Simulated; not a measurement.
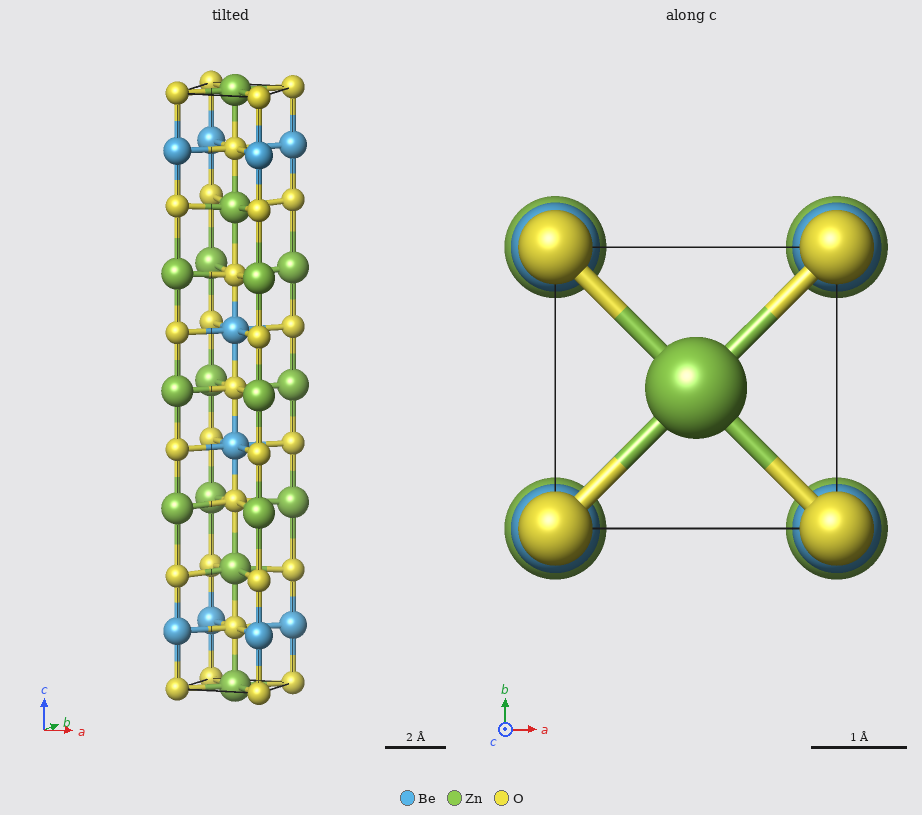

Shown here is a ball-and-stick view of the crystal, taken slightly off an axis and along the c axis. Thin lines show the conventional unit cell, with boundary atoms drawn in all their periodic places. Cell: a = 2.96 Å, b = 2.96 Å, c = 20.12 Å, α = 90.00°, β = 90.00°, γ = 90.00°.

The cell started as a structure type filled with these elements by a generator (whether the compound takes this form wasn't checked). Earlier steps of the study, as a rule a relaxation of our own, may have changed the cell and positions, so they can lie some per cent off the listed ones. The program was used for an electronic-structure calculation on it.

### What structure is drawn here?

Formula: Be₂Zn₃O₅. The structure has I4/mmm (No. 139) symmetry and a body-centred tetragonal lattice. Atoms per cell: 20 (4 Be, 6 Zn, 10 O). Neighbours within bonding distance: Be 6, Zn 6 and O 6.

Setup: unnamed code, DFT PBE, scalar-relativistic, plane waves, PAW; wavefunction cutoff 420 eV, k-points about 0.21 Å⁻¹ apart, Gaussian smearing of 0.02 eV, no spin polarisation.

### Is the electronic structure metallic or gapped?

A semiconductor at this level, with a gap of 1.33 eV, indirect.

### How are the electrons shared out in a Bader analysis?

Be +1.74 e; Zn +1.28 e; O -1.54 to -1.38 e.

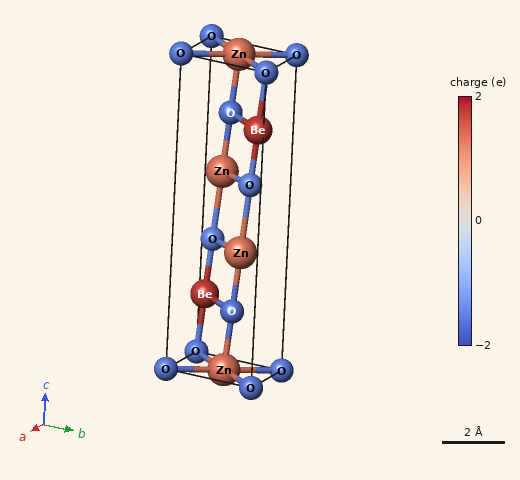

The atoms coloured by those charges. The run's cell of 10 atoms is drawn in a reduced setting, so axes and origin can differ from the first picture.

### Are forces and stress small enough to call this relaxed?

Yes. All forces vanish to within 0.01 eV/Å. The pressure is 0.0 GPa, close to zero.

Cost: the PBE single point behind this (10 atoms in its input) took 2.8 min of wall time on 4 threads of Intel Xeon at 2.5 GHz (Skylake/Cascade Lake), with a peak memory of 2.1 GiB. Launch command: `dft run input.yaml --threads 4 --pin off --max-ram 8192MiB --backend cpu --events-out ev --progress --plain --runs-dir out`. The host was shared with other jobs. The program was a development build.
